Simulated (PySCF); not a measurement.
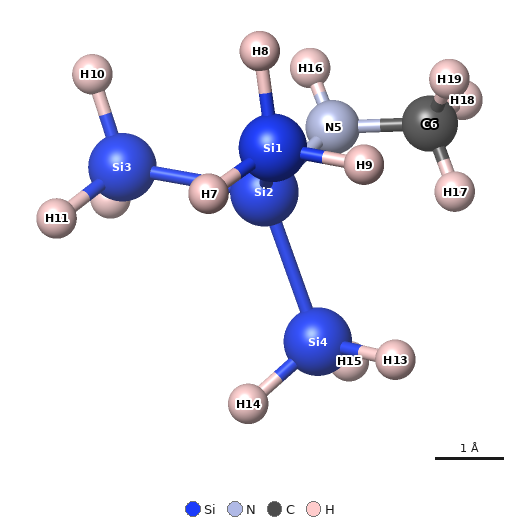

*The input geometry (ball-and-stick view, seen at a tilt; atoms are numbered from 1 in the order of the input).*

Bond lengths as drawn: C–H 1.09 to 1.10 Å, C–N 1.45 Å, H–N 0.99 Å, H–Si 1.43 to 1.51 Å, N–Si 1.75 Å and Si–Si 2.33 to 2.38 Å.

# Geometry relaxation of CH13NSi4

- system: CH13NSi4
- method: PBE0-D3(BJ)/def2-SVP geometry optimisation, gas phase (PySCF 2.14.0)

Output:
```
step   0  E = -1257.61081479  max force = 0.023246
step   1  E = -1257.62201680  max force = 0.003648
step   2  E = -1257.62232430  max force = 0.000739
step   3  E = -1257.62250781  max force = 0.001230
step   4  E = -1257.62264119  max force = 0.001356
step   5  E = -1257.62274625  max force = 0.000790
step   6  E = -1257.62280272  max force = 0.000397
step   7  E = -1257.62284908  max force = 0.000548
step   8  E = -1257.62289872  max force = 0.000872
step   9  E = -1257.62294448  max force = 0.000813
step  10  E = -1257.62297044  max force = 0.000411
step  11  E = -1257.62298170  max force = 0.000284
optimisation converged
```

Trajectory as extended XYZ (Å, eV, eV/Å), 12 frames, from step=0 to step=11:
```
19
Properties=species:S:1:pos:R:3:forces:R:3 step=0 energy=-34221.33334
Si   -0.5759   -0.8227    2.1520   -0.0944   0.9386  -0.0258
Si    0.1695   -0.3397   -0.0304   -0.1700   0.3879  -0.4521
Si    0.4331   -2.2584   -1.3242    0.7868  -0.0904   0.6219
Si    2.0869    1.0628    0.0050   -1.1177  -0.1015   0.3710
N    -1.0061    0.5568   -0.9596    0.4789   1.1462   0.5164
C    -1.4673    1.8707   -0.5392    0.3390  -0.7207   0.1188
H     0.3179   -1.7006    2.8678    0.7315  -0.6837   0.4753
H    -1.9058   -1.4278    2.1808   -0.6296  -0.3910  -0.2123
H    -0.7344    0.4077    3.0057    0.1416   0.0454  -0.1913
H    -0.7680   -3.0598   -1.4734   -0.8994  -0.2967  -0.0111
H     1.4101   -3.1310   -0.6330    0.2335  -0.2197   0.1831
H     0.9737   -2.0433   -2.6640    0.2020   0.3512  -0.6083
H     1.9924    2.0569    1.0883   -0.0874   0.2461   0.4266
H     3.2513    0.2706    0.2338    1.1954  -0.7976   0.2632
H     2.2814    1.8311   -1.2095   -0.0357   0.3162  -0.8793
H    -1.7468    0.0601   -1.3876   -0.8183  -0.8775  -0.5523
H    -0.6095    2.4498   -0.1754    0.0340   0.2237   0.0701
H    -1.9111    2.4042   -1.3773   -0.1555   0.3201  -0.3267
H    -2.2122    1.8105    0.2683   -0.1346   0.2035   0.2130
19
Properties=species:S:1:pos:R:3:forces:R:3 step=1 energy=-34221.63817
Si   -0.5630   -0.8357    2.1277   -0.0249   0.0518  -0.1137
Si    0.1270   -0.3044   -0.0713   -0.0473   0.0524   0.0034
Si    0.5245   -2.2784   -1.2737    0.0286   0.0677   0.0308
Si    2.0812    0.9994    0.0370   -0.1876   0.1138   0.0500
N    -1.0745    0.6117   -0.9624   -0.0019  -0.1360   0.0363
C    -1.5216    1.9203   -0.5458    0.0017   0.0566   0.0088
H     0.3908   -1.7441    2.8267    0.0877  -0.0670   0.0326
H    -1.9044   -1.4992    2.0851   -0.0225  -0.0225   0.0138
H    -0.6903    0.4143    2.9385   -0.0211   0.0377   0.0381
H    -0.7660   -3.0199   -1.4106   -0.0392  -0.0435  -0.0682
H     1.5021   -3.1670   -0.5741    0.0018   0.0379   0.0480
H     1.0610   -1.9529   -2.6302   -0.0255  -0.0284  -0.0406
H     1.9945    2.0035    1.1442   -0.0050   0.0311  -0.0111
H     3.2820    0.1649    0.2875    0.1606  -0.1698   0.0328
H     2.2487    1.7244   -1.2566    0.0324   0.0341  -0.0626
H    -1.8168    0.0617   -1.3853    0.0305  -0.0007  -0.0018
H    -0.6600    2.5204   -0.2053   -0.0346  -0.0092  -0.0237
H    -1.9793    2.4673   -1.3886    0.0359  -0.0103   0.0388
H    -2.2565    1.9114    0.2850    0.0303   0.0042  -0.0116
19
Properties=species:S:1:pos:R:3:forces:R:3 step=2 energy=-34221.64653
Si   -0.5607   -0.8389    2.1267    0.0068   0.0076  -0.0121
Si    0.1172   -0.2995   -0.0713   -0.0185   0.0307  -0.0091
Si    0.5211   -2.2706   -1.2735    0.0075   0.0171   0.0065
Si    2.0738    1.0013    0.0402   -0.0199   0.0193   0.0187
N    -1.0853    0.6092   -0.9609   -0.0244  -0.0380   0.0363
C    -1.5209    1.9247   -0.5507    0.0020   0.0058  -0.0141
H     0.4139   -1.7441    2.8135    0.0173  -0.0010  -0.0052
H    -1.8957   -1.5193    2.0932    0.0050  -0.0087   0.0108
H    -0.6975    0.4072    2.9482   -0.0099  -0.0112   0.0028
H    -0.7616   -3.0293   -1.4246    0.0051  -0.0056  -0.0317
H     1.5012   -3.1399   -0.5534    0.0014   0.0146   0.0252
H     1.0617   -1.9559   -2.6323   -0.0142  -0.0157  -0.0093
H     1.9913    2.0137    1.1413    0.0006   0.0090  -0.0173
H     3.2693    0.1418    0.3001    0.0016  -0.0318   0.0070
H     2.2598    1.7203   -1.2588    0.0212  -0.0045  -0.0014
H    -1.8280    0.0577   -1.3801    0.0033   0.0146  -0.0043
H    -0.6536    2.5215   -0.2235    0.0051   0.0011  -0.0058
H    -1.9793    2.4695   -1.3926    0.0031   0.0005   0.0019
H    -2.2472    1.9283    0.2865    0.0069  -0.0038   0.0011
19
Properties=species:S:1:pos:R:3:forces:R:3 step=3 energy=-34221.65153
Si   -0.5532   -0.8477    2.1268    0.0232  -0.0320   0.0344
Si    0.1001   -0.2910   -0.0725   -0.0262   0.0238  -0.0338
Si    0.5200   -2.2598   -1.2711    0.0016  -0.0171  -0.0085
Si    2.0636    0.9987    0.0449    0.0595  -0.0417  -0.0086
N    -1.1067    0.6115   -0.9585   -0.0142   0.0137   0.0362
C    -1.5247    1.9369   -0.5623    0.0150  -0.0107  -0.0197
H     0.4524   -1.7407    2.7908   -0.0162   0.0279  -0.0172
H    -1.8742   -1.5564    2.1100    0.0138  -0.0033   0.0035
H    -0.7041    0.3872    2.9634   -0.0027  -0.0138  -0.0079
H    -0.7494   -3.0392   -1.4412    0.0170   0.0125   0.0056
H     1.5017   -3.1050   -0.5240   -0.0013  -0.0047  -0.0001
H     1.0683   -1.9575   -2.6299    0.0065   0.0018   0.0101
H     1.9891    2.0230    1.1350    0.0001   0.0003  -0.0086
H     3.2395    0.1086    0.3229   -0.0633   0.0425   0.0000
H     2.2828    1.7034   -1.2584    0.0091  -0.0197   0.0197
H    -1.8538    0.0616   -1.3709   -0.0106   0.0118  -0.0040
H    -0.6466    2.5290   -0.2564    0.0116   0.0067   0.0044
H    -1.9869    2.4753   -1.4055   -0.0151   0.0019  -0.0119
H    -2.2383    1.9598    0.2848   -0.0078   0.0002   0.0065
19
Properties=species:S:1:pos:R:3:forces:R:3 step=4 energy=-34221.65516
Si   -0.5413   -0.8614    2.1277    0.0247  -0.0385   0.0431
Si    0.0782   -0.2813   -0.0751   -0.0344   0.0148  -0.0424
Si    0.5212   -2.2489   -1.2671   -0.0029  -0.0257  -0.0182
Si    2.0518    0.9914    0.0496    0.0697  -0.0577  -0.0194
N    -1.1340    0.6179   -0.9544    0.0043   0.0382   0.0380
C    -1.5311    1.9552   -0.5776    0.0168  -0.0122  -0.0204
H     0.5005   -1.7342    2.7633   -0.0229   0.0301  -0.0130
H    -1.8426   -1.6056    2.1304    0.0127  -0.0016  -0.0022
H    -0.7091    0.3601    2.9802    0.0003  -0.0093  -0.0124
H    -0.7338   -3.0471   -1.4551    0.0118   0.0150   0.0263
H     1.5025   -3.0724   -0.4949   -0.0025  -0.0151  -0.0149
H     1.0825   -1.9548   -2.6226    0.0201   0.0130   0.0178
H     1.9838    2.0307    1.1251   -0.0026  -0.0011  -0.0013
H     3.2000    0.0735    0.3555   -0.0622   0.0618   0.0023
H     2.3119    1.6745   -1.2576    0.0004  -0.0202   0.0179
H    -1.8881    0.0714   -1.3578   -0.0132   0.0060  -0.0011
H    -0.6417    2.5434   -0.2975    0.0085   0.0025   0.0058
H    -2.0004    2.4826   -1.4239   -0.0179  -0.0001  -0.0113
H    -2.2306    2.0027    0.2801   -0.0108   0.0003   0.0054
19
Properties=species:S:1:pos:R:3:forces:R:3 step=5 energy=-34221.65802
Si   -0.5260   -0.8785    2.1289    0.0151  -0.0227   0.0253
Si    0.0544   -0.2720   -0.0785   -0.0215  -0.0050  -0.0280
Si    0.5231   -2.2387   -1.2633   -0.0090  -0.0147  -0.0220
Si    2.0389    0.9812    0.0534    0.0367  -0.0358  -0.0151
N    -1.1631    0.6268   -0.9482    0.0149   0.0322   0.0262
C    -1.5381    1.9763   -0.5942    0.0087  -0.0019  -0.0121
H     0.5539   -1.7232    2.7357   -0.0126   0.0169  -0.0021
H    -1.8030   -1.6627    2.1510    0.0065  -0.0024  -0.0046
H    -0.7139    0.3298    2.9949   -0.0011  -0.0005  -0.0092
H    -0.7194   -3.0515   -1.4657    0.0014   0.0086   0.0261
H     1.5016   -3.0475   -0.4717   -0.0022  -0.0156  -0.0167
H     1.1019   -1.9465   -2.6117    0.0205   0.0142   0.0150
H     1.9720    2.0398    1.1097   -0.0053   0.0023   0.0006
H     3.1570    0.0440    0.3991   -0.0259   0.0406   0.0084
H     2.3433    1.6349   -1.2582   -0.0033  -0.0131   0.0048
H    -1.9262    0.0848   -1.3404   -0.0081  -0.0015   0.0019
H    -0.6374    2.5605   -0.3426    0.0014  -0.0005   0.0039
H    -2.0170    2.4896   -1.4440   -0.0096  -0.0017  -0.0042
H    -2.2225    2.0505    0.2739   -0.0065   0.0004   0.0016
19
Properties=species:S:1:pos:R:3:forces:R:3 step=6 energy=-34221.65955
Si   -0.5158   -0.8899    2.1307    0.0038  -0.0027   0.0022
Si    0.0422   -0.2693   -0.0797    0.0034  -0.0204  -0.0028
Si    0.5231   -2.2347   -1.2634   -0.0111   0.0020  -0.0168
Si    2.0311    0.9755    0.0549   -0.0006  -0.0040  -0.0046
N    -1.1779    0.6317   -0.9421    0.0093   0.0166   0.0105
C    -1.5401    1.9881   -0.6028   -0.0008   0.0041  -0.0032
H     0.5860   -1.7125    2.7254    0.0012   0.0031   0.0057
H    -1.7759   -1.7000    2.1620    0.0013  -0.0037  -0.0030
H    -0.7197    0.3129    3.0002   -0.0043   0.0043  -0.0037
H    -0.7162   -3.0498   -1.4715   -0.0046   0.0017   0.0105
H     1.4980   -3.0440   -0.4680   -0.0016  -0.0087  -0.0084
H     1.1142   -1.9373   -2.6051    0.0101   0.0070   0.0060
H     1.9567    2.0514    1.0931   -0.0063   0.0063  -0.0030
H     3.1346    0.0384    0.4348    0.0064   0.0083   0.0125
H     2.3610    1.6046   -1.2619   -0.0012  -0.0062  -0.0060
H    -1.9468    0.0925   -1.3268   -0.0019  -0.0036   0.0034
H    -0.6335    2.5701   -0.3678   -0.0028  -0.0021   0.0009
H    -2.0255    2.4919   -1.4548    0.0003  -0.0015   0.0011
H    -2.2160    2.0783    0.2707   -0.0006  -0.0005  -0.0012
19
Properties=species:S:1:pos:R:3:forces:R:3 step=7 energy=-34221.66081
Si   -0.5077   -0.8985    2.1340   -0.0045   0.0119  -0.0166
Si    0.0371   -0.2712   -0.0786    0.0282  -0.0279   0.0217
Si    0.5207   -2.2337   -1.2676   -0.0089   0.0158  -0.0065
Si    2.0255    0.9741    0.0553   -0.0268   0.0209   0.0047
N    -1.1845    0.6325   -0.9348   -0.0030  -0.0004  -0.0060
C    -1.5381    1.9938   -0.6065   -0.0074   0.0058   0.0050
H     0.6094   -1.6994    2.7277    0.0110  -0.0063   0.0100
H    -1.7530   -1.7307    2.1692   -0.0019  -0.0044  -0.0003
H    -0.7305    0.3030    3.0002   -0.0066   0.0058   0.0008
H    -0.7210   -3.0434   -1.4791   -0.0069  -0.0027  -0.0082
H     1.4908   -3.0531   -0.4768   -0.0013  -0.0002   0.0022
H     1.1209   -1.9269   -2.6029   -0.0033  -0.0019  -0.0042
H     1.9354    2.0711    1.0703   -0.0060   0.0086  -0.0078
H     3.1233    0.0493    0.4728    0.0255  -0.0175   0.0135
H     2.3732    1.5756   -1.2692    0.0026  -0.0014  -0.0118
H    -1.9581    0.0953   -1.3131    0.0029  -0.0036   0.0036
H    -0.6276    2.5743   -0.3830   -0.0048  -0.0016  -0.0013
H    -2.0280    2.4904   -1.4603    0.0076  -0.0002   0.0039
H    -2.2083    2.0952    0.2703    0.0038  -0.0007  -0.0026
19
Properties=species:S:1:pos:R:3:forces:R:3 step=8 energy=-34221.66217
Si   -0.4991   -0.9065    2.1395   -0.0088   0.0178  -0.0261
Si    0.0370   -0.2768   -0.0748    0.0449  -0.0245   0.0384
Si    0.5153   -2.2334   -1.2763   -0.0031   0.0220   0.0054
Si    2.0203    0.9765    0.0554   -0.0367   0.0329   0.0092
N    -1.1868    0.6294   -0.9248   -0.0157  -0.0128  -0.0197
C    -1.5328    1.9950   -0.6068   -0.0101   0.0033   0.0114
H     0.6328   -1.6796    2.7411    0.0143  -0.0100   0.0105
H    -1.7268   -1.7645    2.1763   -0.0032  -0.0040   0.0019
H    -0.7496    0.2961    2.9965   -0.0071   0.0048   0.0034
H    -0.7328   -3.0311   -1.4939   -0.0064  -0.0038  -0.0230
H     1.4782   -3.0708   -0.4957   -0.0012   0.0068   0.0108
H     1.1230   -1.9142   -2.6053   -0.0149  -0.0091  -0.0122
H     1.9050    2.1038    1.0343   -0.0043   0.0082  -0.0110
H     3.1165    0.0750    0.5228    0.0293  -0.0302   0.0108
H     2.3870    1.5394   -1.2808    0.0062   0.0009  -0.0118
H    -1.9647    0.0935   -1.2962    0.0055  -0.0025   0.0030
H    -0.6191    2.5741   -0.3937   -0.0047  -0.0005  -0.0024
H    -2.0264    2.4851   -1.4623    0.0106   0.0014   0.0040
H    -2.1977    2.1067    0.2728    0.0054  -0.0006  -0.0027
19
Properties=species:S:1:pos:R:3:forces:R:3 step=9 energy=-34221.66341
Si   -0.4908   -0.9121    2.1460   -0.0075   0.0121  -0.0207
Si    0.0421   -0.2841   -0.0691    0.0418  -0.0088   0.0373
Si    0.5085   -2.2323   -1.2880    0.0029   0.0162   0.0118
Si    2.0173    0.9822    0.0551   -0.0256   0.0264   0.0060
N    -1.1854    0.6225   -0.9140   -0.0200  -0.0151  -0.0238
C    -1.5271    1.9909   -0.6034   -0.0084  -0.0009   0.0136
H     0.6540   -1.6542    2.7627    0.0093  -0.0069   0.0070
H    -1.6993   -1.7970    2.1824   -0.0021  -0.0021   0.0022
H    -0.7750    0.2926    2.9898   -0.0046   0.0022   0.0030
H    -0.7485   -3.0137   -1.5154   -0.0033  -0.0016  -0.0246
H     1.4621   -3.0909   -0.5190   -0.0012   0.0083   0.0122
H     1.1203   -1.9014   -2.6122   -0.0174  -0.0104  -0.0130
H     1.8727    2.1447    0.9881   -0.0014   0.0046  -0.0094
H     3.1123    0.1090    0.5777    0.0170  -0.0250   0.0046
H     2.4051    1.4990   -1.2940    0.0072   0.0008  -0.0062
H    -1.9662    0.0864   -1.2789    0.0052  -0.0019   0.0015
H    -0.6117    2.5697   -0.3980   -0.0028   0.0003  -0.0017
H    -2.0231    2.4764   -1.4600    0.0077   0.0021   0.0019
H    -2.1879    2.1098    0.2782    0.0033  -0.0003  -0.0017
19
Properties=species:S:1:pos:R:3:forces:R:3 step=10 energy=-34221.66412
Si   -0.4866   -0.9117    2.1496   -0.0020   0.0015  -0.0063
Si    0.0496   -0.2877   -0.0649    0.0211   0.0082   0.0191
Si    0.5048   -2.2302   -1.2959    0.0043   0.0041   0.0083
Si    2.0193    0.9876    0.0539   -0.0063   0.0088  -0.0009
N    -1.1819    0.6161   -0.9085   -0.0124  -0.0073  -0.0159
C    -1.5266    1.9837   -0.5976   -0.0049  -0.0034   0.0107
H     0.6630   -1.6357    2.7805    0.0014  -0.0011   0.0022
H    -1.6843   -1.8115    2.1839   -0.0002  -0.0002   0.0003
H    -0.7931    0.2950    2.9830   -0.0013   0.0000   0.0008
H    -0.7587   -2.9992   -1.5323   -0.0004   0.0010  -0.0123
H     1.4513   -3.1019   -0.5329   -0.0010   0.0042   0.0061
H     1.1157   -1.8952   -2.6195   -0.0090  -0.0057  -0.0063
H     1.8581    2.1724    0.9554    0.0008   0.0012  -0.0041
H     3.1124    0.1305    0.6096    0.0005  -0.0097  -0.0008
H     2.4212    1.4737   -1.3029    0.0046  -0.0006   0.0000
H    -1.9620    0.0776   -1.2713    0.0029  -0.0025  -0.0001
H    -0.6126    2.5645   -0.3920   -0.0002   0.0001   0.0001
H    -2.0229    2.4689   -1.4542    0.0020   0.0014  -0.0003
H    -2.1875    2.1010    0.2840   -0.0001  -0.0001  -0.0006
19
Properties=species:S:1:pos:R:3:forces:R:3 step=11 energy=-34221.66442
Si   -0.4856   -0.9079    2.1497    0.0025  -0.0044   0.0037
Si    0.0554   -0.2870   -0.0639    0.0021   0.0146   0.0016
Si    0.5049   -2.2280   -1.2984    0.0021  -0.0037   0.0019
Si    2.0241    0.9901    0.0516    0.0046  -0.0034  -0.0053
N    -1.1790    0.6130   -0.9083   -0.0030   0.0005  -0.0059
C    -1.5313    1.9775   -0.5918   -0.0026  -0.0029   0.0068
H     0.6634   -1.6262    2.7889   -0.0027   0.0023  -0.0005
H    -1.6805   -1.8116    2.1814    0.0008   0.0006  -0.0014
H    -0.8008    0.3001    2.9782    0.0005  -0.0008  -0.0007
H    -0.7614   -2.9911   -1.5399    0.0007   0.0017   0.0001
H     1.4477   -3.1039   -0.5357   -0.0005  -0.0002  -0.0001
H     1.1142   -1.8944   -2.6232    0.0005  -0.0007   0.0004
H     1.8602    2.1835    0.9409    0.0014  -0.0002  -0.0001
H     3.1139    0.1349    0.6186   -0.0070   0.0013  -0.0018
H     2.4330    1.4633   -1.3078    0.0014  -0.0015   0.0025
H    -1.9562    0.0714   -1.2725    0.0012  -0.0029  -0.0012
H    -0.6207    2.5616   -0.3808    0.0010  -0.0004   0.0012
H    -2.0270    2.4649   -1.4474   -0.0013   0.0003  -0.0011
H    -2.1951    2.0875    0.2885   -0.0018  -0.0002  -0.0001
```

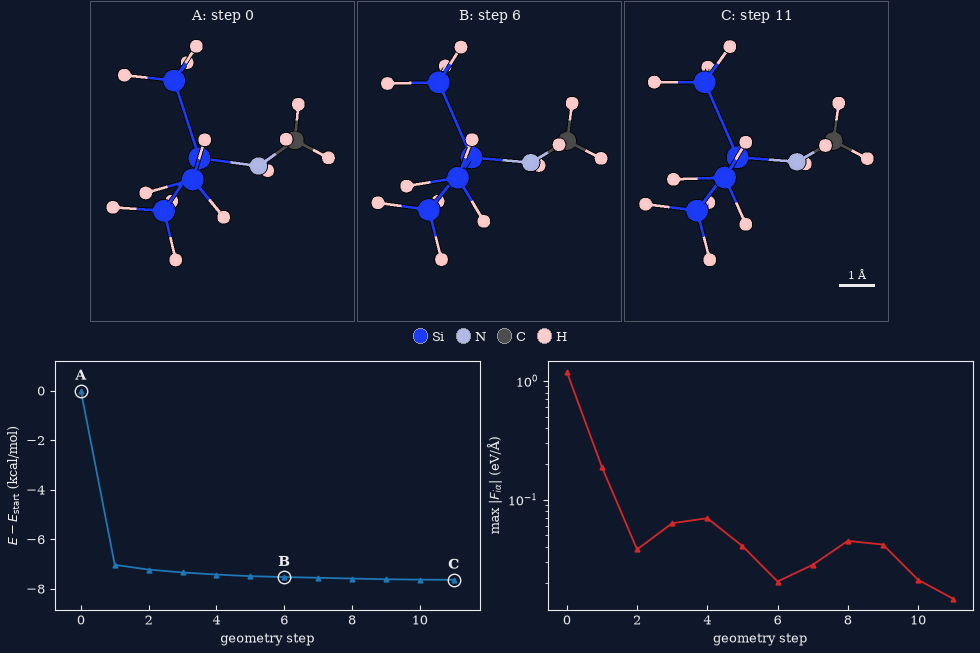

*Frames of the relaxation (ball-and-stick view, seen at a tilt) above the curves, on which the letters mark them (steps are counted from 0).*

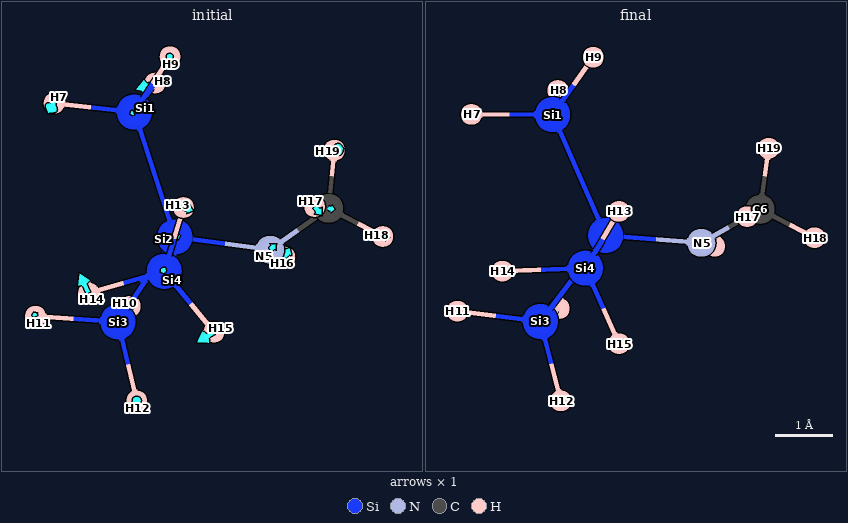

*Before (left) and after (right) the relaxation, at one scale (ball-and-stick view, seen at a tilt). The teal arrows give the displacements, at true length.*

Over 11 geometry steps the energy falls by 7.63 kcal/mol. The largest force component goes from 1.2 to 0.015 eV/Å. The atom that moves furthest after the best rigid fit is H14 (0.44 Å). By element the largest moves are H 0.44 Å, N 0.18 Å, C 0.14 Å, Si 0.13 Å. Distances before and after: Si4–H14 1.427 → 1.497 Å, Si1–H7 1.443 → 1.498 Å, Si3–H10 1.452 → 1.498 Å, Si1–H8 1.461 → 1.498 Å. Among the angles that change: Si3–Si2–N5 101.7° → 107.9°, Si3–Si2–Si4 113.8° → 108.4°, Si4–Si2–N5 104.4° → 109.6°. (Atoms are counted from 1 in the order of the input.)

This output came from the following input.

Input file:
```
{"job": {"xc": "PBE0", "basis": "def2-SVP", "d3": "d3bj", "grid": 2, "kind": "geom", "shake": 0.01}, "charge": 0, "multiplicity": 1}
Si    -0.575941    -0.822674     2.152011
Si     0.169538    -0.339750    -0.030431
Si     0.433081    -2.258347    -1.324194
Si     2.086853     1.062802     0.004960
N     -1.006097     0.556828    -0.959574
C     -1.467318     1.870748    -0.539164
H      0.317913    -1.700645     2.867772
H     -1.905819    -1.427810     2.180771
H     -0.734417     0.407655     3.005701
H     -0.767975    -3.059806    -1.473375
H      1.410140    -3.131032    -0.632981
H      0.973656    -2.043262    -2.663985
H      1.992413     2.056915     1.088326
H      3.251272     0.270565     0.233749
H      2.281364     1.831074    -1.209540
H     -1.746834     0.060068    -1.387595
H     -0.609457     2.449789    -0.175348
H     -1.911057     2.404201    -1.377245
H     -2.212238     1.810496     0.268349
```

The first line tells a small driver script what to run in PySCF; the rest is the geometry in Å.

Launch command:
```bash
OMP_NUM_THREADS=1 python <driver script> task.json out
```

Summary:

| quantity | value |
| --- | --- |
| outcome | converged |
| total energy | −1257.622982 hartree |
| dipole moment | 1.57 D |
| point group | C1 |
| hardware | 1 CPU thread, shared host |
| wall time | 6.5 min |
| peak memory | 0.83 GiB |

Hardware used: one thread of Arm Neoverse N1. The machine was shared with other jobs.
